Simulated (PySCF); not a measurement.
**C₅H₅Br₄Ta (TaCpBr4): density, localisation and related maps**

Input

```
{"job": {"kind": "uv", "xc": "B3LYP", "basis": "def2-SVPD", "ip": true, "nstates": 10}, "charge": 0, "multiplicity": 1}
Ta     0.005080     0.004042    -1.169535
C     -0.794841    -0.921692     0.910876
C     -1.115654     0.458539     0.934474
C      0.097681     1.190058     0.958878
C      1.168590     0.261882     0.952282
C      0.617197    -1.043142     0.923154
H     -1.507146    -1.741999     0.839439
H     -2.117067     0.882448     0.895183
H      0.190070     2.273422     0.955206
H      2.227344     0.509786     0.939279
H      1.179661    -1.973328     0.867939
Br     2.389911     0.007307    -1.987891
Br     0.003536     2.387347    -1.992907
Br    -2.381287     0.005531    -1.987044
Br     0.004155    -2.376310    -1.995354
```

Command:

```sh
OMP_NUM_THREADS=2 python probes_run.py task.json out
```

Geometry: PBE0-D3(BJ)/def2-SVP; core potentials replace the inner electrons of Ta.

All numbers below come from B3LYP/def2-SVPD, SCF density, gas phase, scalar-relativistic core potentials on the heavy atoms (PySCF).

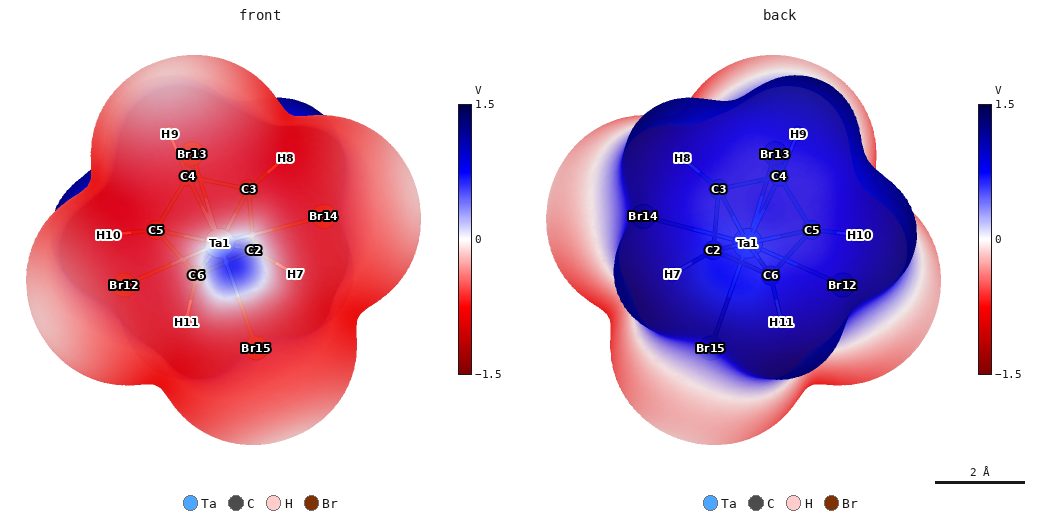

Figure 1. The electrostatic potential painted on the density surface at 0.001 e/bohr³, seen from the front and from behind; red is negative and blue positive.

> Which sites attract a positive test charge, and which a negative one?

A positive charge is drawn to the negative regions and a negative charge to the positive ones. The most negative region (about −0.7 V, or −16 kcal/mol for a unit charge) lies over Br12, Br13, Br14 and Br15, the most positive (about +1.3 V, or +30 kcal/mol for a unit charge) over the H atoms.

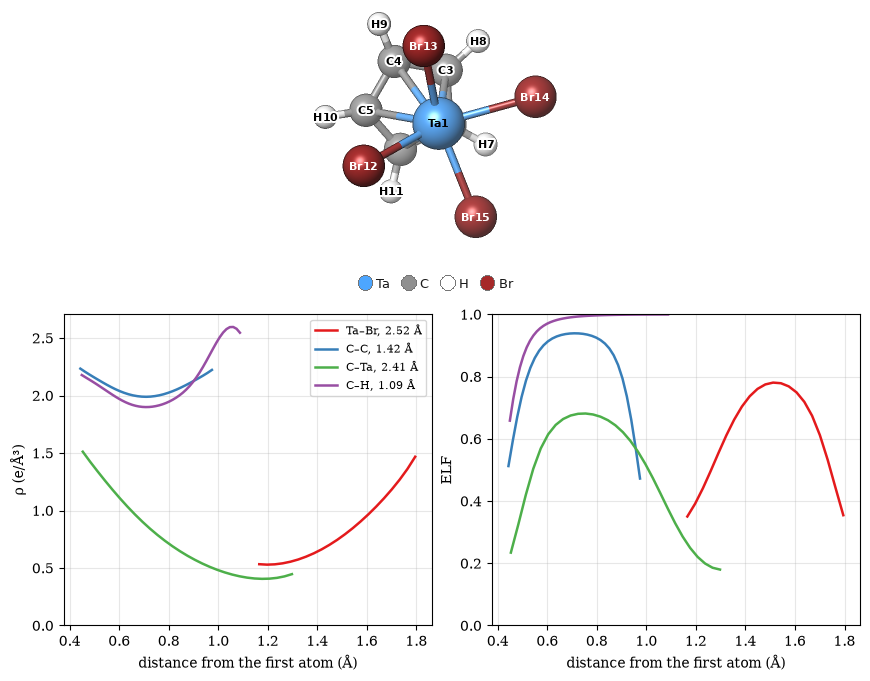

Figure 2. Electron density and electron localisation function along straight lines between neighbouring atoms. The curves leave out the atomic cores. The structure is drawn too.

> What can be read from the curves?

Ta–Br (2.52 Å): ρ at the midpoint is about 0.54 e/Å³; the ELF peaks at about 0.80 in the valence shell of Br, 1.0 Å from its nucleus, and is about 0.50 at the midpoint.
C–C (1.42 Å): the density is about 2 e/Å³ at the midpoint; the ELF peaks at about 0.95 between the atoms; localised, covalent bonding.
C–Ta (2.41 Å): ρ at the midpoint is about 0.41 e/Å³; the ELF peaks at about 0.70 in the valence shell of C, 0.8 Å from its nucleus, and is about 0.20 at the midpoint.
C–H (1.09 Å): ρ is about 2 e/Å³ halfway; the ELF climbs to about 1 towards the hydrogen, as it does in any bond to H; a covalent bond by its length.

The TDDFT B3LYP/def2-SVPD run behind this (15 atoms in its input) took 5.9 min (wall time) on 2 threads of AMD EPYC 9R45, with a peak memory of 3.2 GiB. The host was shared, so the time is rough.
